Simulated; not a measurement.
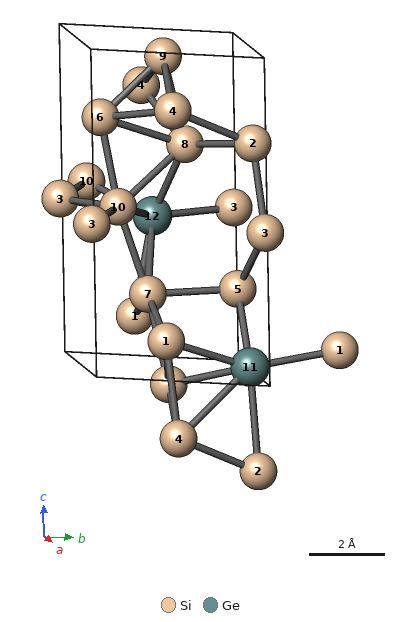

Fig. 1: The structure as given in the input (ball-and-stick view of the cell of the calculation, seen slightly off an axis; bonded neighbours outside the cell are drawn too; atoms are numbered from 1 in the order of the input).

## Geometry relaxation, with input and output: GeSi₅ (part 1 of 3)

The run: geometry relaxation of GeSi₅ (P1, 12 atoms in the cell). Method and program: DFT PBE, scalar-relativistic, plane waves, PAW, no spin polarisation.

The structure was made by a generator, so it may or may not be a known phase. Figures and captions count atoms from 1; the log counts them from 0 in places.

**The input**
```yaml
crystal:
  lattice:
    - [4.7258753369, 0.0, 0.0]
    - [-0.9210021028, 4.9500325098, 0.0]
    - [-0.8575395244, -0.9120858348, 8.7667675821]
  atoms:
    - { symbol: Si, position: [0.992165838, 0.4074789586, 0.1197621276] }
    - { symbol: Si, position: [0.9569602075, 0.9324469406, 0.7346867918] }
    - { symbol: Si, position: [0.9799879977, 0.9920052468, 0.4650756334] }
    - { symbol: Si, position: [0.0055823925, 0.4657418804, 0.8256376164] }
    - { symbol: Si, position: [0.5760794105, 0.8995566853, 0.2606237322] }
    - { symbol: Si, position: [0.5077126411, 0.1375033709, 0.7578124926] }
    - { symbol: Si, position: [0.4980630517, 0.3952146134, 0.2253684578] }
    - { symbol: Si, position: [0.4420488627, 0.6343399329, 0.6842062356] }
    - { symbol: Si, position: [0.5097023289, 0.5041959724, 0.9541836925] }
    - { symbol: Si, position: [0.5110270717, 0.2297549263, 0.4877245601] }
    - { symbol: Ge, position: [0.9517890503, 0.8955199644, 0.0515221054] }
    - { symbol: Ge, position: [0.0688811475, 0.5062415081, 0.4333965543] }
basis:
  ecutwfc: 420
kpoints:
  mp_grid: { grid: [4, 4, 2] }
hamiltonian:
  xc: pbe
scf:
  occupations: { method: gaussian, width: 0.1 }
  lower_state_search: "off"
output:
  forces: true
  stress: true
  eigenvalues: true
relax:
  adjacent_minimum: "off"
  f_tol: 0.04
  max_steps: 70
  cell: { stress_tol: 0.4 }
```

Machine: 1 thread of Intel Xeon (Sapphire Rapids), 32 GiB of memory available, shared host.

Launch command:
```bash
dft run input.yaml --threads 1 --pin off --max-ram 2560MiB --backend cpu --events-out ev --progress --plain --runs-dir out
```

**Output**
```
Engine: dft, x86_64-unknown-linux-gnu
Pseudopotentials: kind: paw
Pseudopotential: Si, paw, valence charge 4, recommended cutoff 420 eV (normal), Si.paw
Pseudopotential: Ge, paw, valence charge 14, recommended cutoff 420 eV (normal), Ge.paw
Functional definition: PBE
  parameter kappa = 0.804
  parameter beta = 0.06672455060314922
  exchange = pbe_x(kappa = kappa, mu = beta*pi^2/3)
  correlation = pbe_c(beta = beta)
Crystal: 12 atoms, lattice volume = 205.083 Å³
Basis set: ecut = 420 eV, 4031 PW (Γ), exchange–correlation on 64×72×120 points (8 copies of the dense FFT grid, shifted against one another)
Bands: 46, of which v1, the nominal top of the filled ones, is band 34 counted from 1 (33 counted from 0)
Symmetry: 1 space group operations
Space group: P1 (ITA 1), of the structure as read, at distance tolerance 5.9e-5 Å
k-points: 20 of 32 (time reversal used)
Non-local potential: Si, projectors of the file, l = 0: 2, l = 1: 2, l = 2: 2
Non-local potential: Ge, projectors of the file, l = 0: 2, l = 1: 2, l = 2: 3, l = 3: 1
PAW form: soft (Blöchl's): semilocal exchange-correlation on the pseudo side does not see the compensation charge
PAW one-centre angular grid: Si, 110 points (default); XC on 64 Gauss nodes
PAW one-centre angular grid: Ge, 590 points (default); XC on 64 Gauss nodes
Initial density: superposition of atomic densities (neutral atoms: chi_scale 0, normalization atom), corrected by the library's trained network
Initial wavefunctions: pseudopotential atomic-orbital guess
Functional: x = pbe(κ = 0.804, μ = 0.2195149727645171), c = pbe(β = 0.06672455060314922)
SCF iter   1: F=—  HF=-14942.641305 eV  |F-HF|=—  |Δ(HF+E_count)|=         —  Δρ=2.68e-3  dr2=2.63e-2  ethr=1.77e-3  ⟨swp⟩=7.2  Hψ=4299  notcnv=0  defer=1
preconditioner: auto → Kerker (q_TF=auto, 2.270 Å⁻¹)  [metal: Δε(μ)=0.031 eV  Ē_g=7.611 eV  σ=0.100 eV  W_gap=0.17  n_scr=42 (ndim 8)  ℏωp=18.0 eV  f_vac=0.000  D(μ)=2.47/eV (n_scr^D=12)]
SCF iter   2: F=—  HF=-14942.639836 eV  |F-HF|=—  |Δ(HF+E_count)|=   1.47e-3  Δρ=1.60e-3  dr2=9.27e-3  ethr=3.87e-5  ⟨swp⟩=2.0  Hψ=1556  notcnv=0  defer=1
SCF iter   3: F=—  HF=-14942.640122 eV  |F-HF|=—  |Δ(HF+E_count)|=   2.86e-4  Δρ=7.14e-4  dr2=8.09e-4  ethr=1.36e-5  ⟨swp⟩=2.0  Hψ=1492  notcnv=0  defer=1
SCF iter   4: F=—  HF=-14942.639113 eV  |F-HF|=—  |Δ(HF+E_count)|=   1.01e-3  Δρ=2.16e-4  dr2=1.34e-4  ethr=1.19e-6  ⟨swp⟩=2.0  Hψ=1478  notcnv=0  defer=1
SCF iter   5: F=—  HF=-14942.639078 eV  |F-HF|=—  |Δ(HF+E_count)|=   3.48e-5  Δρ=6.62e-5  dr2=1.42e-5  ethr=1.97e-7  ⟨swp⟩=2.0  Hψ=1492  notcnv=0  defer=1
SCF iter   6: F=—  HF=-14942.639116 eV  |F-HF|=—  |Δ(HF+E_count)|=   3.77e-5  Δρ=2.41e-5  dr2=1.92e-6  ethr=2.09e-8  ⟨swp⟩=2.2  Hψ=1435  notcnv=0  defer=1
SCF iter   7: F=—  HF=-14942.639116 eV  |F-HF|=—  |Δ(HF+E_count)|=   2.08e-7  Δρ=1.02e-5  dr2=2.80e-7  ethr=2.83e-9  ⟨swp⟩=2.0  Hψ=1487  notcnv=0  defer=1
SCF iter   8: F=-14942.639116 eV  HF=-14942.639116 eV  |F-HF|=5.28e-8  |Δ(HF+E_count)|=   8.90e-8  Δρ=4.74e-6  dr2=6.38e-8  ethr=1.47e-10  ⟨swp⟩=9.7  Hψ=4041  notcnv=0
SCF 1 converged in 8 iterations: F = -14942.639116 eV  dr2 = 6.38e-8
  greatest PAW one-centre occupation: 0.998 electrons in one spin orbital (limit 2), on the Ge atom at site 11 (counted from 0), in its partial waves of l = 2
relax step   1: F+E_penalty+E_count = -14942.63911594 eV  Δ(F+E_penalty+E_count) = +0.000e0 eV  max|allowed force component| = 2.369e-1 eV/Å  Δτ_max = 0.0000 Å  P = -0.209 GPa  Ω = 205.083 Å³  (8 SCF iters, dr2 threshold 1.00e-7 eV, accepted)
Crystal: 12 atoms, lattice volume = 204.895 Å³
Basis set: ecut = 420 eV, 4019 PW (Γ), exchange–correlation on 64×72×120 points (8 copies of the dense FFT grid, shifted against one another)
Initial density: handed on by an earlier stage of this run
Initial wavefunctions: those handed on with the density
iter 1 solved again at ethr=2.12e-5 eV; its pass at ethr=3.10e-3 eV (dr2=1.44e-2 eV) is discarded
SCF iter   1: F=—  HF=-14942.711404 eV  |F-HF|=—  |Δ(HF+E_count)|=         —  Δρ=2.49e-3  dr2=1.47e-2  ethr=2.12e-5  ⟨swp⟩=1.1  Hψ=4635  notcnv=0
preconditioner: auto → Kerker (q_TF=auto, 2.270 Å⁻¹)  [metal: Δε(μ)=0.020 eV  Ē_g=7.633 eV  σ=0.100 eV  W_gap=0.11  n_scr=42 (ndim 8)  ℏωp=18.0 eV  f_vac=0.000  D(μ)=2.51/eV (n_scr^D=12)]
SCF iter   2: F=—  HF=-14942.709366 eV  |F-HF|=—  |Δ(HF+E_count)|=   2.04e-3  Δρ=1.51e-3  dr2=5.20e-3  ethr=2.12e-5  ⟨swp⟩=1.0  Hψ=920  notcnv=0
SCF iter   3: F=—  HF=-14942.708319 eV  |F-HF|=—  |Δ(HF+E_count)|=   1.05e-3  Δρ=1.72e-4  dr2=5.06e-5  ethr=7.65e-6  ⟨swp⟩=3.0  Hψ=1534  notcnv=0
SCF iter   4: F=—  HF=-14942.708362 eV  |F-HF|=—  |Δ(HF+E_count)|=   4.31e-5  Δρ=7.90e-5  dr2=1.38e-5  ethr=7.45e-8  ⟨swp⟩=2.0  Hψ=1577  notcnv=0
SCF iter   5: F=—  HF=-14942.708361 eV  |F-HF|=—  |Δ(HF+E_count)|=   6.34e-7  Δρ=3.19e-5  dr2=2.79e-6  ethr=2.03e-8  ⟨swp⟩=2.0  Hψ=1020  notcnv=0
SCF iter   6: F=-14942.708361 eV  HF=-14942.708361 eV  |F-HF|=4.09e-7  |Δ(HF+E_count)|=   5.88e-8  Δρ=1.08e-5  dr2=2.54e-7  ethr=1.76e-9  ⟨swp⟩=6.3  Hψ=3759  notcnv=0
SCF 2 converged in 6 iterations: F = -14942.708361 eV  dr2 = 2.54e-7
[... from here on the iterations of each SCF are left out, up to the last one ...]
relax step   2: F+E_penalty+E_count = -14942.70836081 eV  Δ(F+E_penalty+E_count) = -6.924e-2 eV  max|allowed force component| = 1.515e-1 eV/Å  Δτ_max = 0.0438 Å  P = -0.038 GPa  Ω = 204.895 Å³  energy of the carried Pulay correction = +2.980e-5 eV  (6 SCF iters, dr2 threshold 1.20e-6 eV, accepted)
Crystal: 12 atoms, lattice volume = 204.979 Å³
Basis set: ecut = 420 eV, 4029 PW (Γ), exchange–correlation on 64×72×120 points (8 copies of the dense FFT grid, shifted against one another)
preconditioner: auto → Kerker (q_TF=auto, 2.270 Å⁻¹)  [metal: Δε(μ)=0.028 eV  Ē_g=7.639 eV  σ=0.100 eV  W_gap=0.16  n_scr=42 (ndim 8)  ℏωp=18.0 eV  f_vac=0.000  D(μ)=2.30/eV (n_scr^D=10)]
SCF 3 converged in 5 iterations: F = -14942.729266 eV  dr2 = 7.20e-7
relax step   3: F+E_penalty+E_count = -14942.72926579 eV  Δ(F+E_penalty+E_count) = -2.090e-2 eV  max|allowed force component| = 8.412e-2 eV/Å  Δτ_max = 0.0473 Å  P = +0.060 GPa  Ω = 204.979 Å³  energy of the carried Pulay correction = +1.646e-5 eV  (5 SCF iters, dr2 threshold 1.20e-6 eV, accepted)
Crystal: 12 atoms, lattice volume = 204.597 Å³
Basis set: ecut = 420 eV, 4011 PW (Γ), exchange–correlation on 64×72×120 points (8 copies of the dense FFT grid, shifted against one another)
preconditioner: auto → Kerker (q_TF=auto, 2.271 Å⁻¹)  [metal: Δε(μ)=0.069 eV  Ē_g=7.652 eV  σ=0.100 eV  W_gap=0.37  n_scr=42 (ndim 8)  ℏωp=18.0 eV  f_vac=0.000  D(μ)=2.83/eV (n_scr^D=14)]
SCF 4 converged in 7 iterations: F = -14942.722254 eV  dr2 = 6.59e-8
relax step   4: F+E_penalty+E_count = -14942.72225364 eV  Δ(F+E_penalty+E_count) = +7.012e-3 eV  max|allowed force component| = 1.948e-1 eV/Å  Δτ_max = 0.1459 Å  P = +0.554 GPa  Ω = 204.597 Å³  energy of the carried Pulay correction = +7.698e-5 eV  (7 SCF iters, dr2 threshold 4.42e-7 eV, rejected (line search))
Crystal: 12 atoms, lattice volume = 205.562 Å³
Basis set: ecut = 420 eV, 4023 PW (Γ), exchange–correlation on 64×72×120 points (8 copies of the dense FFT grid, shifted against one another)
preconditioner: auto → Kerker (q_TF=auto, 2.269 Å⁻¹)  [metal: Δε(μ)=0.082 eV  Ē_g=7.628 eV  σ=0.100 eV  W_gap=0.43  n_scr=42 (ndim 8)  ℏωp=17.9 eV  f_vac=0.000  D(μ)=2.29/eV (n_scr^D=10)]
SCF 5 converged in 9 iterations: F = -14942.742217 eV  dr2 = 8.82e-10
relax step   5: F+E_penalty+E_count = -14942.74221707 eV  Δ(F+E_penalty+E_count) = -1.295e-2 eV  max|allowed force component| = 3.808e-2 eV/Å  Δτ_max = 0.0717 Å  P = -0.033 GPa  Ω = 205.562 Å³  energy of the carried Pulay correction = -7.566e-5 eV  (9 SCF iters, accepted)
Crystal: 12 atoms, lattice volume = 205.271 Å³
Basis set: ecut = 420 eV, 4021 PW (Γ), exchange–correlation on 64×72×120 points (8 copies of the dense FFT grid, shifted against one another)
preconditioner: auto → Kerker (q_TF=auto, 2.269 Å⁻¹)  [metal: Δε(μ)=0.063 eV  Ē_g=7.635 eV  σ=0.100 eV  W_gap=0.34  n_scr=42 (ndim 8)  ℏωp=18.0 eV  f_vac=0.000  D(μ)=2.54/eV (n_scr^D=12)]
SCF 6 converged in 7 iterations: F = -14942.745328 eV  dr2 = 2.08e-9
relax step   6: F+E_penalty+E_count = -14942.74532759 eV  Δ(F+E_penalty+E_count) = -3.111e-3 eV  max|allowed force component| = 3.170e-2 eV/Å  Δτ_max = 0.0533 Å  P = +0.101 GPa  Ω = 205.271 Å³  energy of the carried Pulay correction = -2.972e-5 eV  (7 SCF iters, accepted)
Crystal: 12 atoms, lattice volume = 205.416 Å³
preconditioner: auto → Kerker (q_TF=auto, 2.269 Å⁻¹)  [metal: Δε(μ)=0.039 eV  Ē_g=7.630 eV  σ=0.100 eV  W_gap=0.22  n_scr=42 (ndim 8)  ℏωp=17.9 eV  f_vac=0.000  D(μ)=3.03/eV (n_scr^D=16)]
SCF 7 converged in 8 iterations: F = -14942.747938 eV  dr2 = 9.55e-10
relax step   7: F+E_penalty+E_count = -14942.74793802 eV  Δ(F+E_penalty+E_count) = -2.610e-3 eV  max|allowed force component| = 3.418e-2 eV/Å  Δτ_max = 0.0626 Å  P = +0.062 GPa  Ω = 205.416 Å³  energy of the carried Pulay correction = -5.252e-5 eV  (8 SCF iters, accepted)
Crystal: 12 atoms, lattice volume = 205.838 Å³
preconditioner: auto → Kerker (q_TF=auto, 2.268 Å⁻¹)  [metal: Δε(μ)=0.069 eV  Ē_g=7.625 eV  σ=0.100 eV  W_gap=0.34  n_scr=42 (ndim 8)  ℏωp=17.9 eV  f_vac=0.000  D(μ)=3.86/eV (n_scr^D=22)]
SCF 8 converged in 9 iterations: F = -14942.758211 eV  dr2 = 1.30e-9
relax step   8: F+E_penalty+E_count = -14942.75821139 eV  Δ(F+E_penalty+E_count) = -1.027e-2 eV  max|allowed force component| = 8.038e-2 eV/Å  Δτ_max = 0.1951 Å  P = -0.002 GPa  Ω = 205.838 Å³  energy of the carried Pulay correction = -1.192e-4 eV  (9 SCF iters, accepted)
Crystal: 12 atoms, lattice volume = 206.425 Å³
Basis set: ecut = 420 eV, 4037 PW (Γ), exchange–correlation on 64×72×120 points (8 copies of the dense FFT grid, shifted against one another)
preconditioner: auto → Kerker (q_TF=auto, 2.267 Å⁻¹)  [metal: Δε(μ)=0.038 eV  Ē_g=7.622 eV  σ=0.100 eV  W_gap=0.21  n_scr=42 (ndim 8)  ℏωp=17.9 eV  f_vac=0.000  D(μ)=4.57/eV (n_scr^D=28)]
SCF 9 converged in 7 iterations: F = -14942.778241 eV  dr2 = 2.78e-8
relax step   9: F+E_penalty+E_count = -14942.77824057 eV  Δ(F+E_penalty+E_count) = -2.003e-2 eV  max|allowed force component| = 1.203e-1 eV/Å  Δτ_max = 0.1914 Å  P = +0.037 GPa  Ω = 206.425 Å³  energy of the carried Pulay correction = -2.114e-4 eV  (7 SCF iters, dr2 threshold 4.04e-7 eV, accepted)
Crystal: 12 atoms, lattice volume = 207.417 Å³
Basis set: ecut = 420 eV, 4071 PW (Γ), exchange–correlation on 64×72×120 points (8 copies of the dense FFT grid, shifted against one another)
preconditioner: auto → Kerker (q_TF=auto, 2.266 Å⁻¹)  [metal: Δε(μ)=0.021 eV  Ē_g=7.612 eV  σ=0.100 eV  W_gap=0.12  n_scr=42 (ndim 8)  ℏωp=17.9 eV  f_vac=0.000  D(μ)=4.89/eV (n_scr^D=34)]
SCF 10 converged in 6 iterations: F = -14942.835883 eV  dr2 = 9.45e-7
relax step  10: F+E_penalty+E_count = -14942.83588274 eV  Δ(F+E_penalty+E_count) = -5.764e-2 eV  max|allowed force component| = 1.676e-1 eV/Å  Δτ_max = 0.1995 Å  P = -0.044 GPa  Ω = 207.417 Å³  energy of the carried Pulay correction = -3.670e-4 eV  (6 SCF iters, dr2 threshold 1.20e-6 eV, accepted)
Crystal: 12 atoms, lattice volume = 207.823 Å³
Basis set: ecut = 420 eV, 4069 PW (Γ), exchange–correlation on 64×72×120 points (8 copies of the dense FFT grid, shifted against one another)
preconditioner: auto → Kerker (q_TF=auto, 2.265 Å⁻¹)  [metal: Δε(μ)=0.016 eV  Ē_g=7.615 eV  σ=0.100 eV  W_gap=0.09  n_scr=40 (ndim 8)  ℏωp=17.8 eV  f_vac=0.000  D(μ)=5.61/eV (n_scr^D=40)]
SCF 11 converged in 7 iterations: F = -14942.708005 eV  dr2 = 1.75e-7
relax step  11: F+E_penalty+E_count = -14942.70800480 eV  Δ(F+E_penalty+E_count) = +1.279e-1 eV  max|allowed force component| = 7.254e-1 eV/Å  Δτ_max = 0.1911 Å  P = +0.193 GPa  Ω = 207.823 Å³  energy of the carried Pulay correction = -4.304e-4 eV  (7 SCF iters, dr2 threshold 1.20e-6 eV, rejected (line search))
Crystal: 12 atoms, lattice volume = 207.073 Å³
Basis set: ecut = 420 eV, 4057 PW (Γ), exchange–correlation on 64×72×120 points (8 copies of the dense FFT grid, shifted against one another)
preconditioner: auto → Kerker (q_TF=auto, 2.266 Å⁻¹)  [metal: Δε(μ)=0.036 eV  Ē_g=7.610 eV  σ=0.100 eV  W_gap=0.20  n_scr=40 (ndim 8)  ℏωp=17.9 eV  f_vac=0.000  D(μ)=4.44/eV (n_scr^D=28)]
SCF 12 converged in 9 iterations: F = -14942.902557 eV  dr2 = 1.65e-9
relax step  12: F+E_penalty+E_count = -14942.90255676 eV  Δ(F+E_penalty+E_count) = -6.667e-2 eV  max|allowed force component| = 9.048e-2 eV/Å  Δτ_max = 0.0910 Å  P = -0.132 GPa  Ω = 207.073 Å³  energy of the carried Pulay correction = -3.131e-4 eV  (9 SCF iters, accepted)
Crystal: 12 atoms, lattice volume = 206.368 Å³
Basis set: ecut = 420 eV, 4041 PW (Γ), exchange–correlation on 64×72×120 points (8 copies of the dense FFT grid, shifted against one another)
preconditioner: auto → Kerker (q_TF=auto, 2.267 Å⁻¹)  [metal: Δε(μ)=0.067 eV  Ē_g=7.632 eV  σ=0.100 eV  W_gap=0.36  n_scr=40 (ndim 8)  ℏωp=17.9 eV  f_vac=0.000  D(μ)=4.60/eV (n_scr^D=28)]
SCF 13 converged in 6 iterations: F = -14942.908279 eV  dr2 = 7.12e-7
relax step  13: F+E_penalty+E_count = -14942.90827907 eV  Δ(F+E_penalty+E_count) = -5.722e-3 eV  max|allowed force component| = 1.569e-1 eV/Å  Δτ_max = 0.0970 Å  P = +0.269 GPa  Ω = 206.368 Å³  energy of the carried Pulay correction = -2.025e-4 eV  (6 SCF iters, dr2 threshold 1.20e-6 eV, accepted)
Crystal: 12 atoms, lattice volume = 206.728 Å³
Basis set: ecut = 420 eV, 4051 PW (Γ), exchange–correlation on 64×72×120 points (8 copies of the dense FFT grid, shifted against one another)
preconditioner: auto → Kerker (q_TF=auto, 2.267 Å⁻¹)  [metal: Δε(μ)=0.018 eV  Ē_g=7.616 eV  σ=0.100 eV  W_gap=0.10  n_scr=40 (ndim 8)  ℏωp=17.9 eV  f_vac=0.000  D(μ)=4.96/eV (n_scr^D=30)]
SCF 14 converged in 6 iterations: F = -14942.909392 eV  dr2 = 2.61e-7
relax step  14: F+E_penalty+E_count = -14942.90939170 eV  Δ(F+E_penalty+E_count) = -1.113e-3 eV  max|allowed force component| = 1.629e-1 eV/Å  Δτ_max = 0.1348 Å  P = -0.063 GPa  Ω = 206.728 Å³  energy of the carried Pulay correction = -2.591e-4 eV  (6 SCF iters, dr2 threshold 1.20e-6 eV, accepted)
Crystal: 12 atoms, lattice volume = 207.468 Å³
Basis set: ecut = 420 eV, 4049 PW (Γ), exchange–correlation on 64×72×120 points (8 copies of the dense FFT grid, shifted against one another)
preconditioner: auto → Kerker (q_TF=auto, 2.265 Å⁻¹)  [metal: Δε(μ)=0.089 eV  Ē_g=7.611 eV  σ=0.100 eV  W_gap=0.44  n_scr=40 (ndim 8)  ℏωp=17.9 eV  f_vac=0.000  D(μ)=3.49/eV (n_scr^D=20)]
SCF 15 converged in 7 iterations: F = -14942.895863 eV  dr2 = 1.86e-7
relax step  15: F+E_penalty+E_count = -14942.89586314 eV  Δ(F+E_penalty+E_count) = +1.353e-2 eV  max|allowed force component| = 1.673e-1 eV/Å  Δτ_max = 0.2000 Å  P = +0.150 GPa  Ω = 207.468 Å³  energy of the carried Pulay correction = -3.750e-4 eV  (7 SCF iters, dr2 threshold 1.20e-6 eV, rejected (line search))
Crystal: 12 atoms, lattice volume = 207.086 Å³
preconditioner: auto → Kerker (q_TF=auto, 2.266 Å⁻¹)  [metal: Δε(μ)=0.020 eV  Ē_g=7.614 eV  σ=0.100 eV  W_gap=0.11  n_scr=40 (ndim 8)  ℏωp=17.9 eV  f_vac=0.000  D(μ)=4.00/eV (n_scr^D=22)]
SCF 16 converged in 9 iterations: F = -14942.932659 eV  dr2 = 1.09e-9
relax step  16: F+E_penalty+E_count = -14942.93265868 eV  Δ(F+E_penalty+E_count) = -2.327e-2 eV  max|allowed force component| = 4.471e-2 eV/Å  Δτ_max = 0.0965 Å  P = +0.035 GPa  Ω = 207.086 Å³  energy of the carried Pulay correction = -3.151e-4 eV  (9 SCF iters, accepted)
```

The PBE cell relaxation behind this (12 atoms in its input) needed 3.9 min of wall time on one thread of Intel Xeon Platinum 8488C (Sapphire Rapids). The machine was shared, so the time is rough. The program was a development build.
